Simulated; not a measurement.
# Sb chain started as a zigzag under tension and compression, part 2 of 4

Aim: how do moment and conductance of the Sb chain started as a zigzag follow its length?

DFT PBE, plane waves, PAW; relaxation of a chain's period (the session's first sound run).

So far. Step 2 (The relaxed wire): The cell's length comes to 3.975 Å with no moment. That is -15 % against the start, more than a small adjustment.

## (3) Strain along the wire, period over the relaxed period 0.88, k-mesh 1×1×23

This step: DFT PBE, plane waves, PAW; relaxation at a fixed period.

The period is set to 0.88 times the relaxed one and the atoms relax within it: the two rows can move towards or away from each other, so bond angles take up part of the strain.

The cell differs from the one that the last finished run ended in (c 3.975 → 3.498 Å).

input.yaml

```yaml
crystal:
  lattice:
    - [9.0, 0.0, 0.0]
    - [0.0, 7.5, 0.0]
    - [0.0, 0.0, 3.4981516437]
  atoms:
    - { symbol: Sb, position: [0.394772086, 0.5, 0.0], spin: 0.3 }
    - { symbol: Sb, position: [0.605227914, 0.5, 0.5], spin: 0.3 }
magnetization:
  spin_polarized: true
kpoints:
  mp_grid: { grid: [1, 1, 23] }
scf:
  occupations: { method: fermi_dirac, width: 0.05 }
hamiltonian:
  xc: pbe
relax:
  max_steps: 40
```

Launch:

```sh
dft run input.yaml --threads 4 --pin off --max-ram 8192MiB --backend cpu --events-out ev --progress --plain --runs-dir out
```

Numbers of over 12 decimals in the logs are rounded to 6 here.

Output:

```text
[...]
Crystal: 2 atoms, lattice volume = 236.125 Å³
Basis set: ecut = 420 eV, 4601 PW (Γ), exchange–correlation on 128×108×48 points (8 copies of the dense FFT grid, shifted against one another)
Bands: 20, of which v1, the nominal top of the filled ones, is band 15 counted from 1 (14 counted from 0)
Symmetry: 8 space group operations
[...]
k-points: 12 of 23
[...]
Starting moments: Σ|m| = 0.6 μB on 2 of 2 sites
[...]
SCF iter  12: F=-12967.346857 eV  HF=-12967.346857 eV  |F-HF|=4.29e-10  |Δ(HF+E_count)|=   8.67e-9  Δρ=7.21e-7 (↑7.21e-7 ↓7.01e-7)  dr2=2.69e-9  dr2_m=6.12e-10  M=0.000 μB ∫|m|=0.000 μB  ethr=4.43e-11  ⟨swp⟩=3.0  Hψ=1049  notcnv=0
[...]
SCF 1 converged in 12 iterations: F = -12967.346857 eV  dr2 = 2.69e-9
[...]
relax step   1: F+E_penalty+E_count = -12967.34685692 eV  Δ(F+E_penalty+E_count) = +0.000e0 eV  max|allowed force component| = 2.279e0 eV/Å  Δτ_max = 0.0000 Å  (12 SCF iters, dr2 threshold 2.50e-6 eV, accepted)
[...]
SCF iter  11: F=-12967.370819 eV  HF=-12967.370819 eV  |F-HF|=5.83e-9  |Δ(HF+E_count)|=   7.17e-6  Δρ=1.60e-6 (↑1.58e-6 ↓1.60e-6)  dr2=2.76e-8  dr2_m=3.88e-9  M=0.001 μB ∫|m|=0.001 μB  ethr=8.64e-11  ⟨swp⟩=1.0  Hψ=1920  notcnv=0
[...]
SCF 2 converged in 11 iterations: F = -12967.370819 eV  dr2 = 2.76e-8
relax step   2: F+E_penalty+E_count = -12967.37081929 eV  Δ(F+E_penalty+E_count) = -2.396e-2 eV  max|allowed force component| = 1.263e0 eV/Å  Δτ_max = 0.1950 Å  (11 SCF iters, dr2 threshold 1.00e-4 eV, accepted)
SCF iter   1: F=—  HF=-12967.527087 eV  |F-HF|=—  |Δ(HF+E_count)|=         —  Δρ=1.98e-3 (↑1.58e-3 ↓1.98e-3)  dr2=2.18e-2  dr2_m=3.87e-3  M=0.001 μB ∫|m|=0.008 μB  β_m=0.30  ethr=8.72e-4  ⟨swp⟩=4.1  Hψ=1482  notcnv=0  defer=1
[...]
SCF iter   5: F=-12967.522216 eV  HF=-12967.522215 eV  |F-HF|=3.22e-7  |Δ(HF+E_count)|=   1.65e-6  Δρ=1.51e-5 (↑1.51e-5 ↓1.22e-5)  dr2=2.51e-6  dr2_m=2.95e-8  M=-0.000 μB ∫|m|=0.000 μB  ethr=7.91e-8  ⟨swp⟩=2.0  Hψ=1523  notcnv=0
[...]
SCF 3 converged in 5 iterations: F = -12967.522216 eV  dr2 = 2.51e-6
relax step   3: F+E_penalty+E_count = -12967.52221561 eV  Δ(F+E_penalty+E_count) = -1.514e-1 eV  max|allowed force component| = 4.787e-1 eV/Å  Δτ_max = 0.0757 Å  (5 SCF iters, dr2 threshold 9.96e-5 eV, accepted)
[...]
relax step   4: F+E_penalty+E_count = -12967.53604553 eV  Δ(F+E_penalty+E_count) = -1.383e-2 eV  max|allowed force component| = 7.567e-2 eV/Å  Δτ_max = 0.0249 Å  (5 SCF iters, dr2 threshold 3.30e-5 eV, accepted)
[...]
relax step   5: F+E_penalty+E_count = -12967.53637189 eV  Δ(F+E_penalty+E_count) = -3.264e-4 eV  max|allowed force component| = 5.881e-3 eV/Å  Δτ_max = 0.0046 Å  (6 SCF iters, dr2 threshold 3.58e-7 eV, accepted)
[...]
SCF iter   2: F=-12967.536372 eV  HF=-12967.536372 eV  |F-HF|=8.73e-11  |Δ(HF+E_count)|=  4.73e-11  Δρ=1.30e-7 (↑1.05e-7 ↓1.30e-7)  dr2=1.29e-10  dr2_m=1.35e-11  M=0.000 μB ∫|m|=0.000 μB  ethr=1.04e-12  ⟨swp⟩=2.0  Hψ=934  notcnv=0
[...]
SCF 6 converged in 2 iterations: F = -12967.536372 eV  dr2 = 1.29e-10
relax step   6: F+E_penalty+E_count = -12967.53637189 eV  Δ(F+E_penalty+E_count) = -7.822e-11 eV  max|allowed force component| = 5.878e-3 eV/Å  Δτ_max = 0.0000 Å  (2 SCF iters, accepted)
SCF converged after 2 iterations
Magnetization: 0.0000 μB (15.0000 up, 15.0000 down)
Absolute magnetization: 0.0000 μB (∫|ρ↑−ρ↓|, with the PAW one-centre terms)
[...]
Per-site moments (μB) at R_I (Å): [(1.2292193097907278e-6, 1.119052), (1.229219309659163e-6, 1.119052)]
Free energy (F): -12967.536372 eV
[...]
Internal energy: -12967.524695 eV  (E = F + TS)
E sigma→0 (E₀):  -12967.530533 eV
Entropy (-TS):   -0.011677 eV (-5.838 meV/atom)
Fermi energy:    -0.289129 eV
[...]
--- Forces (eV/Å), atoms counted from 1 ---
  atom   1  Sb    -0.00587816     0.00000000     0.00000000
  atom   2  Sb     0.00587816     0.00000000     0.00000000
  max |Σ_I F_I| component: 8.67e-19 eV/Å
--- Relaxed structure (6 steps of the walk, 6 accepted, 0 SCFs on fresh bases) ---
  F+E_penalty+E_count = -12967.53637189 eV   max|allowed force component| = 5.878e-3 eV/Å
  atoms:
    - { symbol: Sb, position: [0.384793, 0.5, 0.0] }
    - { symbol: Sb, position: [0.615207, 0.5, 0.5] }
```

Elapsed: 10 s, on 4 threads of Arm Neoverse V2, shared host; peak memory 0.53 GiB; 37 s of CPU time.

The steps of the relaxation:

```tsv
step	energy less that of the first step (eV)	largest force component (eV/Å)
1	0.0000	2.2793
2	-0.0240	1.2625
3	-0.1754	0.4787
4	-0.1892	0.0757
5	-0.1895	0.0059
6	-0.1895	0.0059
```

Forces are held to the 8 operations that the run works with; a distortion that breaks them can't arise in this run.

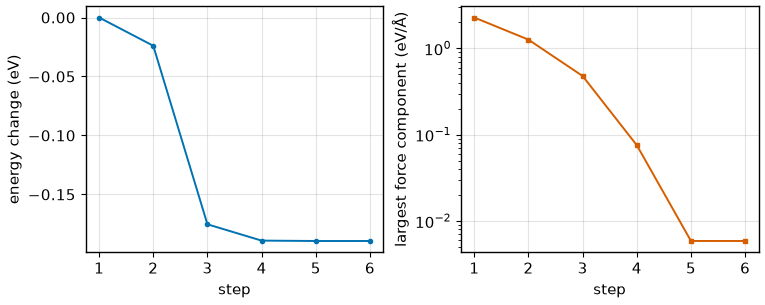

Energy and largest force along the relaxation.

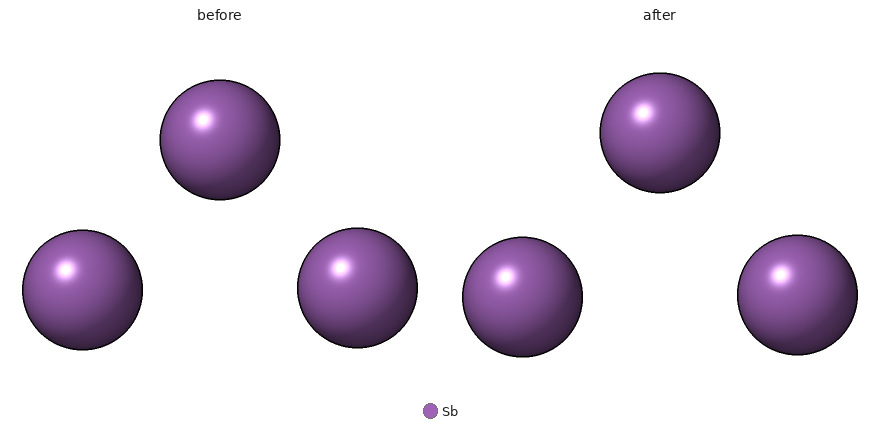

The structure before and after the relaxation, drawn at the same scale.

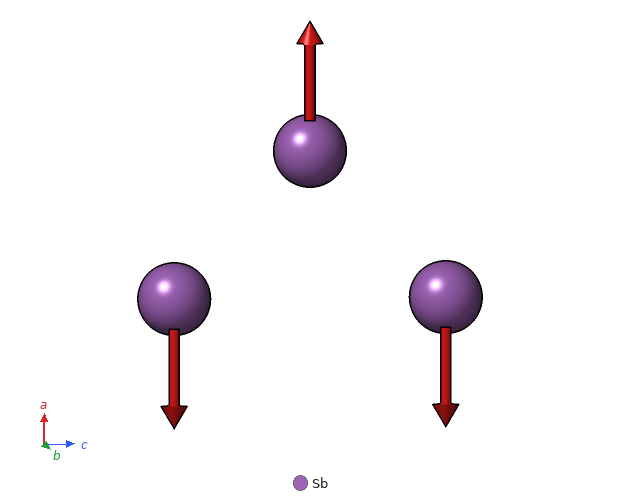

Displacements in the relaxation, exaggerated; the longest in the cell stands for 0.09 Å. Some periodic images of atoms are drawn too.

The atoms that moved most (Å):

```tsv
atom	dx	dy	dz	length
Sb1	-0.090	0.000	0.000	0.090
Sb2	0.090	0.000	0.000	0.090
```

The relaxed structure:

```xyz
2
Lattice="9.0000 0.0000 0.0000 0.0000 7.5000 0.0000 0.0000 0.0000 3.4982" Properties=species:S:1:pos:R:3
Sb    3.4631    3.7500    0.0000
Sb    5.5369    3.7500    1.7491
```

Numbers from this step:

- energy at zero smearing: -12967.5305 eV

The relaxation ends 95 meV an atom lower, with a largest force component of 0.0059 eV/Å. No moment survives the cycle: this start ends non-magnetic.

## (4) The chain at a fixed length, period over the relaxed period 0.88, k-mesh 1×1×23

This step: DFT PBE, plane waves, PAW; channels and complex bands of a perfect chain.

The period is set to 0.88 times the relaxed one: the two rows can move towards or away from each other, so bond angles take up part of the strain.

input.yaml, the sections that differ from step 3:

```yaml
crystal:
  lattice:
    - [9.0, 0.0, 0.0]
    - [0.0, 7.5, 0.0]
    - [0.0, 0.0, 3.4981516437]
  atoms:
    - { symbol: Sb, position: [0.3847934082, 0.5, 0.0], spin: 0.3 }
    - { symbol: Sb, position: [0.6152065918, 0.5, 0.5], spin: 0.3 }
output:
  transmission:
    e_range: [-2, 2]
    de: 0.035
    kmesh: [1, 1]
    reduced_basis: true
    leads: [[0, 0]]
  stress: true
# magnetization, kpoints, scf, hamiltonian: as in step 3
# relax: removed
```

Output:

```text
[...]
Crystal: 2 atoms, lattice volume = 236.125 Å³
Basis set: ecut = 420 eV, 4601 PW (Γ)
Bands: 20, of which v1, the nominal top of the filled ones, is band 15 counted from 1 (14 counted from 0)
Symmetry: 8 space group operations
[...]
k-points: 12 of 23
[...]
Starting moments: Σ|m| = 0.6 μB on 2 of 2 sites
[...]
SCF iter  14: F=-12967.536380 eV  HF=-12967.536380 eV  |F-HF|=3.64e-12  |Δ(HF+E_count)|=  1.33e-10  Δρ=4.43e-8 (↑3.60e-8 ↓4.43e-8)  dr2=8.91e-12  dr2_m=1.35e-12  M=0.000 μB ∫|m|=0.000 μB  ethr=1.00e-12  ⟨swp⟩=3.5  Hψ=1145  notcnv=0
SCF 1 converged in 14 iterations: F = -12967.536380 eV  dr2 = 8.91e-12
[...]
transmission: 10 of 60 steps passed
transmission: 15 of 60 steps passed
[...]
transmission: 60 of 60 steps passed
SCF converged after 14 iterations
Magnetization: 0.0000 μB (15.0000 up, 15.0000 down)
Absolute magnetization: 0.0000 μB (∫|ρ↑−ρ↓|, with the PAW one-centre terms)
[...]
Per-site moments (μB) at R_I (Å): [(4.7453665660366207e-7, 1.119052), (4.7453665660819465e-7, 1.119052)]
Free energy (F): -12967.536380 eV
[...]
Internal energy: -12967.524703 eV  (E = F + TS)
E sigma→0 (E₀):  -12967.530542 eV
Entropy (-TS):   -0.011677 eV (-5.838 meV/atom)
Fermi energy:    -0.289154 eV
[...]
--- Stress (GPa, compression-positive) ---
       -0.192243       0.000000       0.000000
        0.000000       0.253232       0.000000
        0.000000       0.000000       2.717588
  P = ⅓ Tr σ = 0.9262 GPa (9.262 kbar)
--- Band table (eV; the first three rows and the last of 24) ---
  k-point 0 ↑: bands = [... 11 lower, -7.9490, -3.2103, -2.6403, -0.0814, 0.0336, 2.3578, 2.7227, 3.5500, ... 1 higher]
  k-point 1 ↑: bands = [... 11 lower, -7.9362, -3.1881, -2.6234, -0.2330, -0.0690, 2.3781, 2.8844, 3.5406, ... 1 higher]
  k-point 2 ↑: bands = [... 11 lower, -7.8993, -3.1216, -2.5741, -0.8484, -0.0330, 2.4351, 3.1796, 3.3570, ... 1 higher]
  k-point 11 ↓: bands = [... 11 lower, -9.0273, -3.9526, -3.6122, -0.8526, -0.5220, 1.2076, 1.6400, 4.9270, ... 1 higher]
--- Transmission ---
  basis      : 595 plane waves across, 5 finite elements along
  points     : 1, standing for a mesh of 1 x 1
  filling    : by the input's occupations and mesh, since the crystals that have channels conduct as metals do. If one of these is a semiconductor, that mesh has misplaced its level
  energies   : 115 from -2.000000 to 1.990000 eV about the Fermi level, 0.035000 eV apart; the leads are filled to 0.000000 eV, and channels, transmission and decay are at -0.005000 eV
  crystal 0  : Sb2, at the sites [0, 0], period 3.4982 Å: whole cells are its period
    offset         : up to 0.0000 Å between an atom of the period and one for which it stands
    filled         : 32.2 meV over the level at which it is neutral
    channels       : 2.000000e0 up, 2.000000e0 down
    conductance    : 2.2961e14 S/m² at 300 K; may be off by some 0.0 % by where its bands' edges are placed, 0.0 % from the distance to neutral
```

It took 55 s on 4 threads; peak memory 0.69 GiB.

This step gave:

```yaml
channels_at_the_energy_nearest_the_fermi_level_spin_up: 2
channels_at_the_energy_nearest_the_fermi_level_spin_down: 2
conductance_of_the_lead_as_this_run_defines_it: 2.000 G₀
band_gap: 0 eV
```

Open channels of the lead against energy, zero at the Fermi level:

```tsv
energy (eV)	spin up	spin down
-2.0000	4	4
-1.7550	2	2
-1.5100	2	2
-1.2650	2	2
-0.9850	2	2
-0.7400	2	2
-0.4950	2	2
-0.2500	2	2
-0.0050	2	2
0.2400	3	3
0.4850	2	2
0.7650	0	0
1.0100	2	2
1.2550	2	2
1.5000	2	2
1.7450	2	2
```

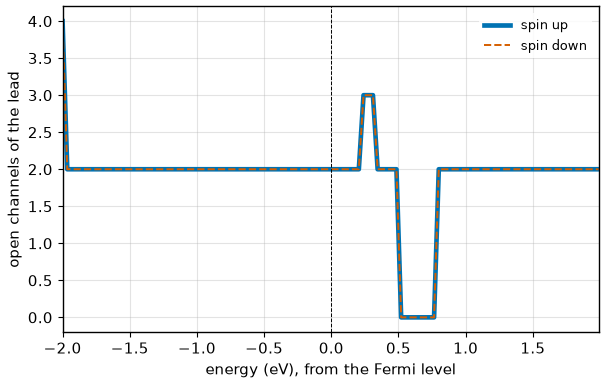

Open channels of the lead against energy.

At the computed energy nearest the Fermi level there are 2 spin-up and 2 spin-down channels, and the thermal average gives 2.00 G₀.

## (5) Strain along the wire, period over the relaxed period 0.92, k-mesh 1×1×22

This step: DFT PBE, plane waves, PAW; relaxation at a fixed period.

The period is set to 0.92 times the relaxed one and the atoms relax within it: the two rows can move towards or away from each other, so bond angles take up part of the strain.

The cell differs from the one that the last finished run ended in (c 3.498 → 3.657 Å).

input.yaml, the sections that differ from step 4:

```yaml
crystal:
  lattice:
    - [9.0, 0.0, 0.0]
    - [0.0, 7.5, 0.0]
    - [0.0, 0.0, 3.6571585366]
  atoms:
    - { symbol: Sb, position: [0.394772086, 0.5, 0.0], spin: 0.3 }
    - { symbol: Sb, position: [0.605227914, 0.5, 0.5], spin: 0.3 }
kpoints:
  mp_grid: { grid: [1, 1, 22] }
relax:
  max_steps: 40
# magnetization, scf, hamiltonian: as in step 4
# output: removed
```

Output:

```text
[...]
Crystal: 2 atoms, lattice volume = 246.858 Å³
Basis set: ecut = 420 eV, 4827 PW (Γ), exchange–correlation on 128×108×50 points (8 copies of the dense FFT grid, shifted against one another)
Bands: 20, of which v1, the nominal top of the filled ones, is band 15 counted from 1 (14 counted from 0)
Symmetry: 8 space group operations
[...]
k-points: 12 of 22
[...]
--- Forces (eV/Å), atoms counted from 1 ---
  atom   1  Sb    -0.00123178     0.00000000     0.00000000
  atom   2  Sb     0.00123178     0.00000000     0.00000000
  max |Σ_I F_I| component: 4.34e-19 eV/Å
--- Relaxed structure (5 steps of the walk, 4 accepted, 0 SCFs on fresh bases) ---
  F+E_penalty+E_count = -12967.70252238 eV   max|allowed force component| = 1.232e-3 eV/Å
  atoms:
    - { symbol: Sb, position: [0.389016, 0.5, 0.0] }
    - { symbol: Sb, position: [0.610984, 0.5, 0.5] }
[key lines of the parts left out:]
SCF converged after 5 iterations
Magnetization: 0.0000 μB (15.0000 up, 15.0000 down)
Free energy (F): -12967.702522 eV
Fermi energy:    -0.903981 eV
```

Wall time 9.4 s (4 threads); peak memory 0.54 GiB.

The steps of the relaxation:

```tsv
step	energy less that of the first step (eV)	largest force component (eV/Å)
1	0.0000	1.2169
2	0.1098	1.5645
3	-0.0556	0.3284
4	-0.0607	0.0385
5	-0.0608	0.0012
```

Relaxation step 2 was tried and not accepted.

Forces are held to the 8 operations that the run works with; a distortion that breaks them can't arise in this run.

The atoms that moved most (Å):

```tsv
atom	dx	dy	dz	length
Sb1	-0.052	0.000	0.000	0.052
Sb2	0.052	0.000	0.000	0.052
```

Final coordinates:

```xyz
2
Lattice="9.0000 0.0000 0.0000 0.0000 7.5000 0.0000 0.0000 0.0000 3.6572" Properties=species:S:1:pos:R:3
Sb    3.5011    3.7500    0.0000
Sb    5.4989    3.7500    1.8286
```

The relaxation ends 30 meV an atom lower, with a largest force component of 0.0012 eV/Å. The starting moments have collapsed: the run ends non-magnetic.

## (6) The chain at a fixed length, period over the relaxed period 0.92, k-mesh 1×1×22

This step: DFT PBE, plane waves, PAW; channels and complex bands of a perfect chain.

The period is set to 0.92 times the relaxed one: the two rows can move towards or away from each other, so bond angles take up part of the strain.

input.yaml, the sections that differ from step 5:

```yaml
crystal:
  lattice:
    - [9.0, 0.0, 0.0]
    - [0.0, 7.5, 0.0]
    - [0.0, 0.0, 3.6571585366]
  atoms:
    - { symbol: Sb, position: [0.3890159524, 0.5, 0.0], spin: 0.3 }
    - { symbol: Sb, position: [0.6109840476, 0.5, 0.5], spin: 0.3 }
output:
  transmission:
    e_range: [-2, 2]
    de: 0.035
    kmesh: [1, 1]
    reduced_basis: true
    leads: [[0, 0]]
  stress: true
# magnetization, kpoints, scf, hamiltonian: as in step 5
# relax: removed
```

Output:

```text
[...]
Crystal: 2 atoms, lattice volume = 246.858 Å³
Basis set: ecut = 420 eV, 4827 PW (Γ)
Bands: 20, of which v1, the nominal top of the filled ones, is band 15 counted from 1 (14 counted from 0)
Symmetry: 8 space group operations
[...]
k-points: 12 of 22
[...]
Starting moments: Σ|m| = 0.6 μB on 2 of 2 sites
[...]
--- Transmission ---
  basis      : 595 plane waves across, 5 finite elements along
  points     : 1, standing for a mesh of 1 x 1
[...]
crystal 0  : Sb2, at the sites [0, 0], period 3.6572 Å: whole cells are its period
[...]
filled         : 13.4 meV under the level at which it is neutral
    channels       : 2.000000e0 up, 2.000000e0 down
[...]
[key lines of the parts left out:]
SCF converged after 13 iterations
Magnetization: 0.0000 μB (15.0000 up, 15.0000 down)
Free energy (F): -12967.702538 eV
Fermi energy:    -0.903975 eV
P = ⅓ Tr σ = 0.7206 GPa (7.206 kbar)
```

It took 51 s on 4 threads; peak memory 0.68 GiB.

At the computed energy nearest the Fermi level there are 2 spin-up and 2 spin-down channels, and the thermal average gives 1.87 G₀.

Between step 4 and this run (period over the relaxed period 0.92 and k-mesh 1×1×22) the value for the conductance of the lead as this run defines it moves from 2.00 G₀ to 1.87 G₀ (-6 %).

## (7) At a strained period, period over the relaxed period 0.96, k-mesh 1×1×21

This step: DFT PBE, plane waves, PAW; relaxation at a fixed period.

The period is set to 0.96 times the relaxed one and the atoms relax within it: the two rows can move towards or away from each other, so bond angles take up part of the strain.

The cell differs from the one that the last finished run ended in (c 3.657 → 3.816 Å).

input.yaml, the sections that differ from step 6:

```yaml
crystal:
  lattice:
    - [9.0, 0.0, 0.0]
    - [0.0, 7.5, 0.0]
    - [0.0, 0.0, 3.8161654295]
  atoms:
    - { symbol: Sb, position: [0.394772086, 0.5, 0.0], spin: 0.3 }
    - { symbol: Sb, position: [0.605227914, 0.5, 0.5], spin: 0.3 }
kpoints:
  mp_grid: { grid: [1, 1, 21] }
relax:
  max_steps: 40
# magnetization, scf, hamiltonian: as in step 6
# output: removed
```

Output:

```text
[...]
Crystal: 2 atoms, lattice volume = 257.591 Å³
Basis set: ecut = 420 eV, 5063 PW (Γ), exchange–correlation on 128×108×54 points (8 copies of the dense FFT grid, shifted against one another)
Bands: 20, of which v1, the nominal top of the filled ones, is band 15 counted from 1 (14 counted from 0)
Symmetry: 8 space group operations
[...]
k-points: 11 of 21
[...]
--- Forces (eV/Å), atoms counted from 1 ---
  atom   1  Sb     0.00011488     0.00000000     0.00000000
  atom   2  Sb    -0.00011488    -0.00000000     0.00000000
  max |Σ_I F_I| component: 1.36e-20 eV/Å
--- Relaxed structure (5 steps of the walk, 4 accepted, 0 SCFs on fresh bases) ---
  F+E_penalty+E_count = -12967.81913301 eV   max|allowed force component| = 1.149e-4 eV/Å
  atoms:
    - { symbol: Sb, position: [0.392322, 0.500000, 0.0] }
    - { symbol: Sb, position: [0.607678, 0.500000, 0.5] }
[key lines of the parts left out:]
SCF converged after 5 iterations
Magnetization: -0.0000 μB (15.0000 up, 15.0000 down)
Free energy (F): -12967.819133 eV
Fermi energy:    -1.272745 eV
```

Elapsed: 8.4 s, on 4 threads; peak memory 0.54 GiB.

Relaxation path:

```tsv
step	energy less that of the first step (eV)	largest force component (eV/Å)
1	0.0000	0.5147
2	0.0281	0.8786
3	-0.0110	0.0616
4	-0.0112	0.0163
5	-0.0112	0.0001
```

Relaxation step 2 was tried and not accepted.

The run keeps the 8 symmetry operations that it works with, so distortions that break them were not tested.

The atoms that moved most (Å):

```tsv
atom	dx	dy	dz	length
Sb1	-0.022	0.000	0.000	0.022
Sb2	0.022	0.000	0.000	0.022
```

Final coordinates:

```xyz
2
Lattice="9.0000 0.0000 0.0000 0.0000 7.5000 0.0000 0.0000 0.0000 3.8162" Properties=species:S:1:pos:R:3
Sb    3.5309    3.7500    0.0000
Sb    5.4691    3.7500    1.9081
```

The relaxation ends 5.6 meV an atom lower, with a largest force component of 1.2e-4 eV/Å. The starting moments have collapsed: the run ends non-magnetic.

## (8) The chain at a fixed length, period over the relaxed period 0.96, k-mesh 1×1×21

This step: DFT PBE, plane waves, PAW; channels and complex bands of a perfect chain.

The period is set to 0.96 times the relaxed one: the two rows can move towards or away from each other, so bond angles take up part of the strain.

input.yaml, the sections that differ from step 7:

```yaml
crystal:
  lattice:
    - [9.0, 0.0, 0.0]
    - [0.0, 7.5, 0.0]
    - [0.0, 0.0, 3.8161654295]
  atoms:
    - { symbol: Sb, position: [0.3923221196, 0.5, 0.0], spin: 0.3 }
    - { symbol: Sb, position: [0.6076778804, 0.5, 0.5], spin: 0.3 }
output:
  transmission:
    e_range: [-2, 2]
    de: 0.035
    kmesh: [1, 1]
    reduced_basis: true
    leads: [[0, 0]]
  stress: true
# magnetization, kpoints, scf, hamiltonian: as in step 7
# relax: removed
```

Output:

```text
[...]
Crystal: 2 atoms, lattice volume = 257.591 Å³
Basis set: ecut = 420 eV, 5063 PW (Γ)
Bands: 20, of which v1, the nominal top of the filled ones, is band 15 counted from 1 (14 counted from 0)
Symmetry: 8 space group operations
[...]
k-points: 11 of 21
[...]
Starting moments: Σ|m| = 0.6 μB on 2 of 2 sites
[...]
--- Transmission ---
  basis      : 595 plane waves across, 5 finite elements along
  points     : 1, standing for a mesh of 1 x 1
[...]
crystal 0  : Sb2, at the sites [0, 0], period 3.8162 Å: whole cells are its period
[...]
filled         : 0.4 meV under the level at which it is neutral
    channels       : 1.000000e0 up, 1.000000e0 down
[...]
[key lines of the parts left out:]
SCF converged after 13 iterations
Magnetization: 0.0000 μB (15.0000 up, 15.0000 down)
Free energy (F): -12967.819146 eV
Fermi energy:    -1.272754 eV
P = ⅓ Tr σ = 0.4027 GPa (4.027 kbar)
```

Elapsed: 48 s, on 4 threads; peak memory 0.64 GiB.

At the computed energy nearest the Fermi level there are 1 spin-up and 1 spin-down channels, and the thermal average gives 1.00 G₀.

Between step 4 and this run (period over the relaxed period 0.96 and k-mesh 1×1×21) the value for the conductance of the lead as this run defines it moves from 2.00 G₀ to 1.00 G₀ (-50 %).

[end of part 2 of 4]

[Logs are printed without paths, hosts, clocks, repeated set-up lines and the standing remarks that a program may print on its own settings, such as how far it seeks lower states.]

[Hosts, paths, dates, database ids (printed as entryN), source tags and the programs' standing remarks are cut or masked in the printed files.]
